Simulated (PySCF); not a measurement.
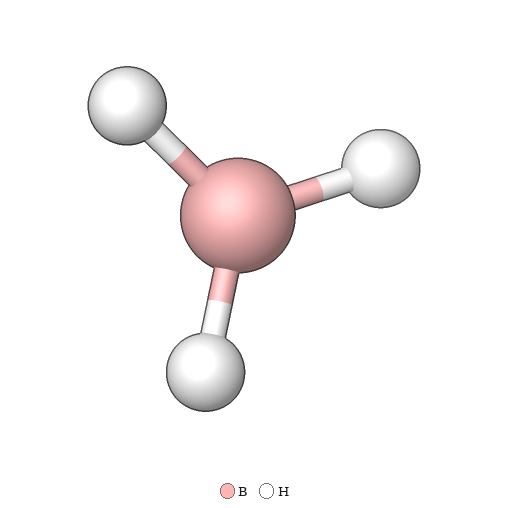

Ball-and-stick drawing of a structure. Every bond is drawn as one stick, whatever its order.

Charge −1, doublet. The computed structure is the end point of a PBE0/def2-TZVPD optimisation.

Count the atoms of each element.

Answer. BH₃⁻, 4 atoms: 1 boron and 3 hydrogen.

How many bonds of each kind are drawn?

Answer. 3 B–H. Sticks follow a distance rule.

Which point group does it belong to?

Answer. D3h.

How many atoms are distinct by symmetry?

Answer. 2: 1 B, 3 H.

More results for the same structure follow; atom numbers are the same in all pictures, views and colours differ.

### Electronic properties

Method: UKS-based PBE0, B def2-TZVPD, H def2-TZVPD; non-relativistic; density fitting (PySCF 2.14.0).

What does the calculation give?

- ⟨S²⟩ of the determinant: 0.754
- mean static polarisability: 83.0 bohr³
- harmonic zero-point energy: 57.4 kJ/mol

The run warned: a mode under 25 cm-1 is near the numerical noise.

### Spin distribution

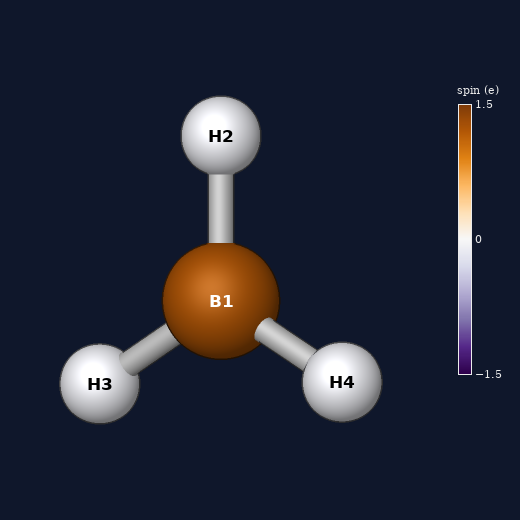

Atoms are coloured by their Mulliken spin populations. Properties computed with UKS-based PBE0, B def2-TZVPD, H def2-TZVPD; non-relativistic; density fitting (PySCF 2.14.0).

Give the Mulliken spin populations atom by atom.

```csv
atom,value (e)
B1,1.26
H2,−0.09
H3,−0.09
H4,−0.09
```

The run warned: a mode under 25 cm-1 is near the numerical noise.

### Charges

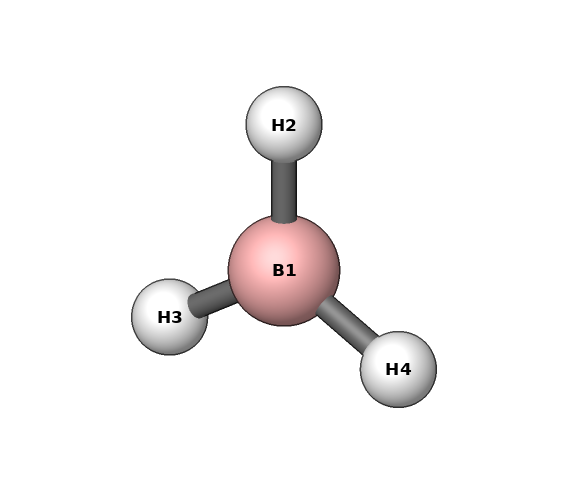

The questions are on atomic polar tensor charges. Level of theory: UKS-based PBE0, B def2-TZVPD, H def2-TZVPD; non-relativistic; density fitting (PySCF 2.14.0).

List the atomic polar tensor charges.

```json
{"atom": "B1", "value (e)": "−0.69"}
{"atom": "H2", "value (e)": "−0.10"}
{"atom": "H3", "value (e)": "−0.10"}
{"atom": "H4", "value (e)": "−0.10"}
```

The run warned: a mode under 25 cm-1 is near the numerical noise.

### Vibrations

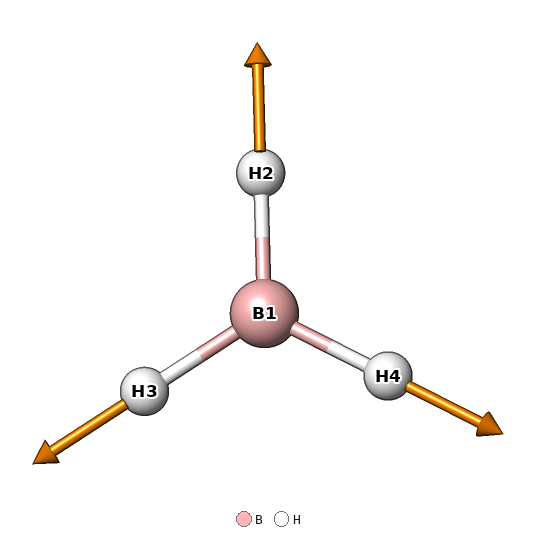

The arrows show one normal mode. Harmonic vibrations computed with UKS-based PBE0, B def2-TZVPD, H def2-TZVPD; non-relativistic; density fitting (PySCF 2.14.0) at a stationary point of the same level.

What kind of motion is it?

Answer. Mostly in-phase stretching of 3 B–H bonds.

At what wavenumber does it lie?

Answer. 2402 cm⁻¹, symmetry a1' in D3h, infrared intensity 0.0 km/mol; it is mode 4 of 6 counted from the lowest.

The run warned: a mode under 25 cm-1 is near the numerical noise.

Mulliken values depend strongly on the basis set. Its softest mode lies under 30 cm⁻¹, so another, bent or twisted shape can't be ruled out.

Timing: the PySCF run behind this (4 atoms in its input) took 11 s (wall time) on 2 threads of Arm Neoverse V2. The host was shared with other jobs, which can slow a run.
